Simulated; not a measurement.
Run report: C₃H₁₀O₂, geometry relaxation (part 1 of 3)

System: C₃H₁₀O₂, SMILES CCO.CO.
Method: RKS PBE-D4/def2-SVP.

The geometry comes from this level: GFN2-xTB. Figures and captions count atoms from 1; the log counts them from 0 in places.

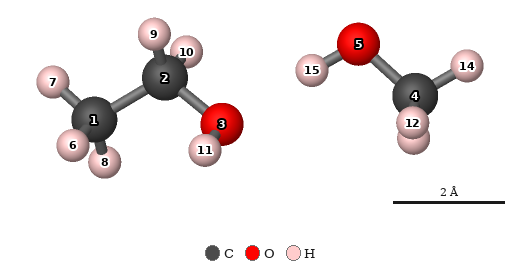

*The input geometry (ball-and-stick view, seen at a tilt; atoms are numbered from 1 in the order of the input).*

## Input
```yaml
crystal:
  periodic: [false, false, false]
  atoms:
    - { symbol: C, position_ang: [-2.0371, -2.13682, 0.41322] }
    - { symbol: C, position_ang: [-1.44847, -0.785, 0.03144] }
    - { symbol: O, position_ang: [-0.15559, -0.58855, 0.57083] }
    - { symbol: C, position_ang: [2.40753, 1.67957, -0.37391] }
    - { symbol: O, position_ang: [1.04282, 1.69727, -0.69774] }
    - { symbol: H, position_ang: [-2.15963, -2.2108, 1.493] }
    - { symbol: H, position_ang: [-3.00956, -2.26148, -0.05381] }
    - { symbol: H, position_ang: [-1.38112, -2.93869, 0.08273] }
    - { symbol: H, position_ang: [-2.11766, 0.02425, 0.35597] }
    - { symbol: H, position_ang: [-1.32185, -0.7147, -1.05084] }
    - { symbol: H, position_ang: [-0.20247, -0.68316, 1.52927] }
    - { symbol: H, position_ang: [2.56981, 1.81316, 0.70284] }
    - { symbol: H, position_ang: [2.88744, 0.74602, -0.68756] }
    - { symbol: H, position_ang: [2.87213, 2.51148, -0.90254] }
    - { symbol: H, position_ang: [0.62552, 0.91763, -0.29759] }
basis:
  gaussian: { orbitals: def2-SVP }
hamiltonian:
  xc: pbe
  dispersion: d4
relax:
  f_tol: 0.03
  max_steps: 200
```

Launched with:
```bash
dft run input.yaml --threads 4 --pin off --max-ram 10240MiB --backend cpu --events-out ev --progress --plain --runs-dir out
```

## Output
```
The last accepted step is kept in [file] (removed where the run ends without a failure and the disk answers)
Engine: dft, x86_64-unknown-linux-gnu
Functional definition: PBE
  parameter kappa = 0.804
  parameter beta = 0.06672455060314922
  exchange = pbe_x(kappa = kappa, mu = beta*pi^2/3)
  correlation = pbe_c(beta = beta)
1340 factors; their error is unknown
mean field evaluation 1: about -7339.8884 eV, gradient 7.7e1 eV
mean field evaluation 2: about -7323.0475 eV, gradient 1.2e2 eV
mean field evaluation 4: about -7353.0392 eV, gradient 6.6e0 eV
mean field evaluation 8: about -7353.1270 eV, gradient 1.2e-1 eV
mean field evaluation 16: about -7353.0727 eV, gradient 3.5e-4 eV
mean field -7353.07274426 eV, -270.2204392598 hartree, gradient 5.5e-5 eV, S^2 0.000000; 0 other end points of the search recorded, 0 dependent functions left out
the calculation of the forces begins
reference -7353.07278127 eV, -270.2204406200 hartree; 22, 22 occupied and 98, 98 virtual orbitals, 1340 factors
relax step   1: F+E_penalty+E_count = -7353.25556835 eV  Δ(F+E_penalty+E_count) = +0.000e0 eV  max|allowed force component| = 1.059e0 eV/Å  Δτ_max = 0.0000 Å  (27 SCF iters, accepted)
these checks for a lower state are left out or cut short: starts, cluster_reference, orbital_swaps, neighbouring_geometries, increment
1340 factors; their error is unknown
mean field -7353.16630213 eV, -270.2238774480 hartree, gradient 1.3e-5 eV, S^2 0.000000; 0 other end points of the search recorded, 0 dependent functions left out
[... from here on the field's lines of each further geometry are left out, up to the last ...]
relax step   2: F+E_penalty+E_count = -7353.34929147 eV  Δ(F+E_penalty+E_count) = -9.372e-2 eV  max|allowed force component| = 5.337e-1 eV/Å  Δτ_max = 0.0880 Å  (29 SCF iters, accepted)
relax step   3: F+E_penalty+E_count = -7353.36220220 eV  Δ(F+E_penalty+E_count) = -1.291e-2 eV  max|allowed force component| = 1.446e-1 eV/Å  Δτ_max = 0.0560 Å  (29 SCF iters, accepted)
relax step   4: F+E_penalty+E_count = -7353.36440203 eV  Δ(F+E_penalty+E_count) = -2.200e-3 eV  max|allowed force component| = 1.516e-1 eV/Å  Δτ_max = 0.0634 Å  (29 SCF iters, accepted)
relax step   5: F+E_penalty+E_count = -7353.36687855 eV  Δ(F+E_penalty+E_count) = -2.477e-3 eV  max|allowed force component| = 1.639e-1 eV/Å  Δτ_max = 0.1210 Å  (27 SCF iters, accepted)
relax step   6: F+E_penalty+E_count = -7353.37004092 eV  Δ(F+E_penalty+E_count) = -3.162e-3 eV  max|allowed force component| = 1.081e-1 eV/Å  Δτ_max = 0.0415 Å  (30 SCF iters, accepted)
relax step   7: F+E_penalty+E_count = -7353.37465797 eV  Δ(F+E_penalty+E_count) = -4.617e-3 eV  max|allowed force component| = 2.574e-1 eV/Å  Δτ_max = 0.1520 Å  (26 SCF iters, accepted)
relax step   8: F+E_penalty+E_count = -7353.37937928 eV  Δ(F+E_penalty+E_count) = -4.721e-3 eV  max|allowed force component| = 1.616e-1 eV/Å  Δτ_max = 0.0764 Å  (28 SCF iters, accepted)
relax step   9: F+E_penalty+E_count = -7353.38686265 eV  Δ(F+E_penalty+E_count) = -7.483e-3 eV  max|allowed force component| = 1.663e-1 eV/Å  Δτ_max = 0.1285 Å  (27 SCF iters, accepted)
relax step  10: F+E_penalty+E_count = -7353.38726509 eV  Δ(F+E_penalty+E_count) = -4.024e-4 eV  max|allowed force component| = 3.848e-1 eV/Å  Δτ_max = 0.1918 Å  (26 SCF iters, accepted)
relax step  11: F+E_penalty+E_count = -7353.39961158 eV  Δ(F+E_penalty+E_count) = -1.235e-2 eV  max|allowed force component| = 1.084e-1 eV/Å  Δτ_max = 0.0306 Å  (30 SCF iters, accepted)
relax step  12: F+E_penalty+E_count = -7353.40075334 eV  Δ(F+E_penalty+E_count) = -1.142e-3 eV  max|allowed force component| = 6.740e-2 eV/Å  Δτ_max = 0.0756 Å  (28 SCF iters, accepted)
relax step  13: F+E_penalty+E_count = -7353.40459679 eV  Δ(F+E_penalty+E_count) = -3.843e-3 eV  max|allowed force component| = 4.030e-2 eV/Å  Δτ_max = 0.0820 Å  (29 SCF iters, accepted)
relax step  14: F+E_penalty+E_count = -7353.40491727 eV  Δ(F+E_penalty+E_count) = -3.205e-4 eV  max|allowed force component| = 2.225e-1 eV/Å  Δτ_max = 0.1483 Å  (27 SCF iters, accepted)
relax step  15: F+E_penalty+E_count = -7353.40736365 eV  Δ(F+E_penalty+E_count) = -2.446e-3 eV  max|allowed force component| = 3.509e-2 eV/Å  Δτ_max = 0.0334 Å  (30 SCF iters, accepted)
relax step  16: F+E_penalty+E_count = -7353.40783230 eV  Δ(F+E_penalty+E_count) = -4.686e-4 eV  max|allowed force component| = 2.943e-2 eV/Å  Δτ_max = 0.0374 Å  (29 SCF iters, accepted)
relax step  17: F+E_penalty+E_count = -7353.40854852 eV  Δ(F+E_penalty+E_count) = -7.162e-4 eV  max|allowed force component| = 3.991e-2 eV/Å  Δτ_max = 0.0861 Å  (28 SCF iters, accepted)
relax step  18: F+E_penalty+E_count = -7353.40884712 eV  Δ(F+E_penalty+E_count) = -2.986e-4 eV  max|allowed force component| = 6.837e-2 eV/Å  Δτ_max = 0.0702 Å  (29 SCF iters, accepted)
relax step  19: F+E_penalty+E_count = -7353.40962073 eV  Δ(F+E_penalty+E_count) = -7.736e-4 eV  max|allowed force component| = 5.960e-2 eV/Å  Δτ_max = 0.0199 Å  (30 SCF iters, accepted)
relax step  20: F+E_penalty+E_count = -7353.41130863 eV  Δ(F+E_penalty+E_count) = -1.688e-3 eV  max|allowed force component| = 7.276e-2 eV/Å  Δτ_max = 0.1259 Å  (27 SCF iters, accepted)
relax step  21: F+E_penalty+E_count = -7353.41241931 eV  Δ(F+E_penalty+E_count) = -1.111e-3 eV  max|allowed force component| = 6.404e-2 eV/Å  Δτ_max = 0.0682 Å  (29 SCF iters, accepted)
relax step  22: F+E_penalty+E_count = -7353.41357011 eV  Δ(F+E_penalty+E_count) = -1.151e-3 eV  max|allowed force component| = 5.827e-2 eV/Å  Δτ_max = 0.0779 Å  (29 SCF iters, accepted)
relax step  23: F+E_penalty+E_count = -7353.41458971 eV  Δ(F+E_penalty+E_count) = -1.020e-3 eV  max|allowed force component| = 5.734e-2 eV/Å  Δτ_max = 0.0686 Å  (29 SCF iters, accepted)
relax step  24: F+E_penalty+E_count = -7353.41554615 eV  Δ(F+E_penalty+E_count) = -9.564e-4 eV  max|allowed force component| = 7.325e-2 eV/Å  Δτ_max = 0.0584 Å  (29 SCF iters, accepted)
relax step  25: F+E_penalty+E_count = -7353.41613739 eV  Δ(F+E_penalty+E_count) = -5.912e-4 eV  max|allowed force component| = 6.342e-2 eV/Å  Δτ_max = 0.0925 Å  (29 SCF iters, accepted)
relax step  26: F+E_penalty+E_count = -7353.41597095 eV  Δ(F+E_penalty+E_count) = +1.664e-4 eV  max|allowed force component| = 1.093e-1 eV/Å  Δτ_max = 0.0526 Å  (29 SCF iters, rejected (line search))
relax step  27: F+E_penalty+E_count = -7353.41675766 eV  Δ(F+E_penalty+E_count) = -6.203e-4 eV  max|allowed force component| = 2.975e-2 eV/Å  Δτ_max = 0.0259 Å  (30 SCF iters, accepted)
the calculation of the forces begins
reference -7353.21825161 eV, -270.2257865562 hartree; 22, 22 occupied and 98, 98 virtual orbitals, 1340 factors
relax step  28: F+E_penalty+E_count = -7353.41697106 eV  Δ(F+E_penalty+E_count) = -2.134e-4 eV  max|allowed force component| = 1.784e-2 eV/Å  Δτ_max = 0.0407 Å  (29 SCF iters, accepted)
1340 factors; their error is unknown
mean field evaluation 224: about -7353.2182 eV, gradient 1.6e-3 eV
```

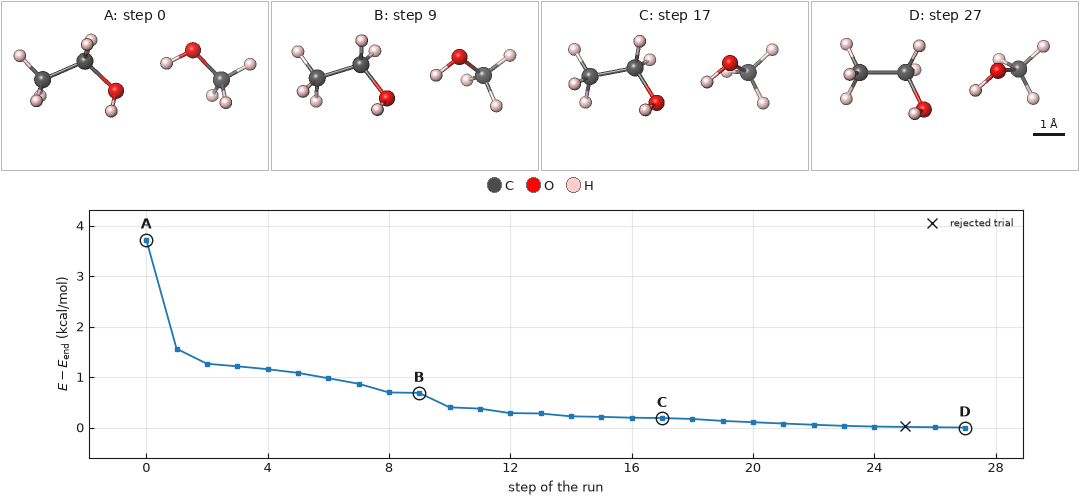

*Frames of the relaxation (ball-and-stick view, seen on its broad side) above the curves, on which the letters mark them (the first geometry is step 0 here and step 1 in the log).*

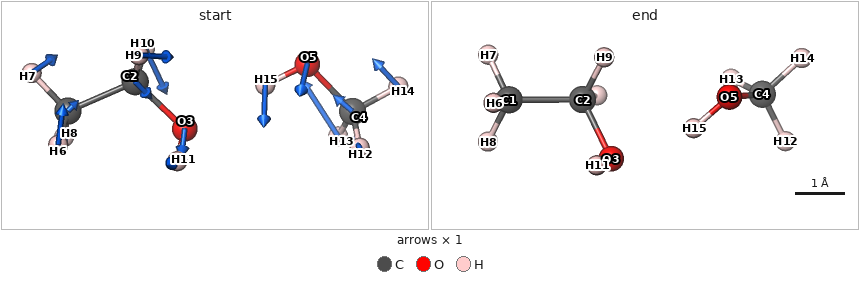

*Before (left) and after (right) the relaxation, at one scale (ball-and-stick view, seen on its broad side). The blue arrows give the displacements, at true length.*

H13 moves most after the best rigid fit: 1.42 Å. By element the largest moves are H 1.42 Å, O 1.11 Å, C 0.60 Å. Distances before and after: C4–H12 1.097 → 1.119 Å, C1–H6 1.089 → 1.111 Å, C2–O3 1.415 → 1.435 Å, C2–H9 1.099 → 1.115 Å. Among the angles that change: O5–C4–H12 111.7° → 113.7°. Over 27 geometry steps the energy falls by 3.72 kcal/mol. The largest force component goes from 1.1 to 0.018 eV/Å. The line search rejected the trial step at point 25 (counted from 0) and went back. (Atoms are counted from 1 in the order of the input.)

```
mean field -7353.21821586 eV, -270.2257852425 hartree, gradient 1.8e-5 eV, S^2 0.000000; 1 other end points of the search recorded, 0 dependent functions left out
the calculation of the forces begins
reference -7353.21825161 eV, -270.2257865562 hartree; 22, 22 occupied and 98, 98 virtual orbitals, 1340 factors
Total energy: -7353.41700681 eV, -270.2330906753 hartree
Atom 0 at    -1.937722    -1.928372     0.233499 Å, force     0.013738     0.013534    -0.006420 eV/Å
Atom 1 at    -0.831552    -0.901949     0.042300 Å, force    -0.007752    -0.011268     0.007861 eV/Å
Atom 2 at    -0.053627    -0.703892     1.231278 Å, force    -0.008460     0.006205     0.001730 eV/Å
Atom 3 at     1.908002     1.566024    -0.593349 Å, force    -0.014406     0.002187     0.017836 eV/Å
Atom 4 at     0.823822     1.751793     0.282057 Å, force     0.016683    -0.010981    -0.012035 eV/Å
Atom 5 at    -2.685014    -1.582590     0.979753 Å, force    -0.000972     0.001046     0.002134 eV/Å
Atom 6 at    -2.480949    -2.103067    -0.717411 Å, force    -0.002510    -0.003049    -0.000971 eV/Å
Atom 7 at    -1.524156    -2.895664     0.582942 Å, force    -0.001224    -0.001113    -0.000145 eV/Å
Atom 8 at    -1.236005     0.070485    -0.323196 Å, force     0.001798    -0.001658     0.001346 eV/Å
Atom 9 at    -0.108392    -1.251190    -0.723781 Å, force    -0.001054    -0.000796    -0.000138 eV/Å
Atom 10 at    -0.673733    -0.450974     1.942680 Å, force     0.006512    -0.003010    -0.006588 eV/Å
Atom 11 at     2.875903     1.352961    -0.072946 Å, force    -0.002800     0.001335    -0.002111 eV/Å
Atom 12 at     1.751089     0.743937    -1.337855 Å, force    -0.000690    -0.001044    -0.001224 eV/Å
Atom 13 at     2.053569     2.501004    -1.174670 Å, force     0.001072     0.002869    -0.001409 eV/Å
Atom 14 at     0.690566     0.901674     0.764009 Å, force     0.000064     0.005744     0.000133 eV/Å
Dipole moment:    -0.312440    -0.399943     0.031113 e Å
```

## Trajectory as extended XYZ (Å, eV, eV/Å), 28 frames, from step=1 to step=28
```
15
Properties=species:S:1:pos:R:3:forces:R:3 step=1 energy=-7353.25557
C    -2.0371   -2.1368    0.4132    0.3653   0.7014  -0.2702
C    -1.4485   -0.7850    0.0314   -0.0143  -0.4618   0.4755
O    -0.1556   -0.5886    0.5708    0.6185   0.0860  -0.4949
C     2.4075    1.6796   -0.3739   -1.0592  -0.1515  -0.1202
O     1.0428    1.6973   -0.6977   -0.2301   0.5039  -0.4490
H    -2.1596   -2.2108    1.4930   -0.1368  -0.0912   0.7008
H    -3.0096   -2.2615   -0.0538   -0.7205  -0.1702  -0.2700
H    -1.3811   -2.9387    0.0827    0.4013  -0.5513  -0.1952
H    -2.1177    0.0243    0.3560   -0.4350   0.4073   0.0071
H    -1.3218   -0.7147   -1.0508   -0.0186   0.1124  -0.5773
H    -0.2025   -0.6832    1.5293   -0.0440   0.0282   0.5239
H     2.5698    1.8132    0.7028    0.3728   0.0909   0.6776
H     2.8874    0.7460   -0.6876    0.5524  -0.5288  -0.1461
H     2.8721    2.5115   -0.9025    0.4569   0.4692  -0.2536
H     0.6255    0.9176   -0.2976   -0.1090  -0.4445   0.3915
15
Properties=species:S:1:pos:R:3:forces:R:3 step=2 energy=-7353.34929
C    -2.0402   -2.1445    0.4115    0.1749   0.2688  -0.0681
C    -1.4595   -0.7893    0.0219   -0.0892  -0.1854   0.0614
O    -0.1479   -0.5823    0.5346    0.2159   0.0023  -0.0775
C     2.4055    1.6786   -0.3739   -0.5337  -0.0264  -0.0511
O     1.0282    1.6901   -0.6657    0.1022   0.1951  -0.0976
H    -2.1601   -2.2210    1.5067   -0.0491  -0.0500   0.2041
H    -3.0327   -2.2880   -0.0469   -0.1888  -0.0444  -0.0681
H    -1.3760   -2.9584    0.0775    0.1023  -0.1617  -0.0448
H    -2.1436    0.0283    0.3359   -0.1108   0.1230   0.0198
H    -1.3552   -0.7202   -1.0753    0.0036   0.0564  -0.1603
H    -0.1851   -0.6298    1.5059   -0.0386   0.0308   0.1080
H     2.6273    1.8395    0.7064    0.1190   0.0263   0.1713
H     2.9107    0.7375   -0.6811    0.1776  -0.1762  -0.0494
H     2.8754    2.5070   -0.9324    0.1531   0.1351  -0.0754
H     0.6250    0.9227   -0.2098   -0.0384  -0.1937   0.1277
15
Properties=species:S:1:pos:R:3:forces:R:3 step=3 energy=-7353.36220
C    -2.0267   -2.1398    0.4071    0.0043   0.0264  -0.0251
C    -1.4515   -0.7847    0.0122   -0.0815  -0.0547   0.0039
O    -0.1415   -0.5758    0.5405    0.0677   0.0089   0.0910
C     2.3865    1.6651   -0.3779   -0.1288   0.0149  -0.0111
O     1.0015    1.6900   -0.6211    0.1446   0.0023   0.0466
H    -2.1631   -2.2180    1.5077    0.0056   0.0108  -0.0221
H    -3.0207   -2.2961   -0.0602    0.0085  -0.0068   0.0040
H    -1.3548   -2.9611    0.0850   -0.0094   0.0157   0.0074
H    -2.1449    0.0376    0.3141    0.0210  -0.0120  -0.0007
H    -1.3371   -0.7128   -1.0894    0.0078   0.0003   0.0200
H    -0.2027   -0.5775    1.5157   -0.0162   0.0144  -0.0720
H     2.6634    1.8091    0.7012   -0.0128  -0.0134  -0.0421
H     2.8921    0.7245   -0.7179   -0.0161   0.0118   0.0025
H     2.8553    2.5027   -0.9381    0.0063  -0.0096   0.0057
H     0.6161    0.9071   -0.1635   -0.0012  -0.0088  -0.0081
```

Run time: the run behind this (15 atoms in its input) took 26 s on 4 threads of Intel Xeon Platinum 8488C (Sapphire Rapids), with a peak memory of 0.17 GiB. The host was shared with other jobs. The program was a development build.
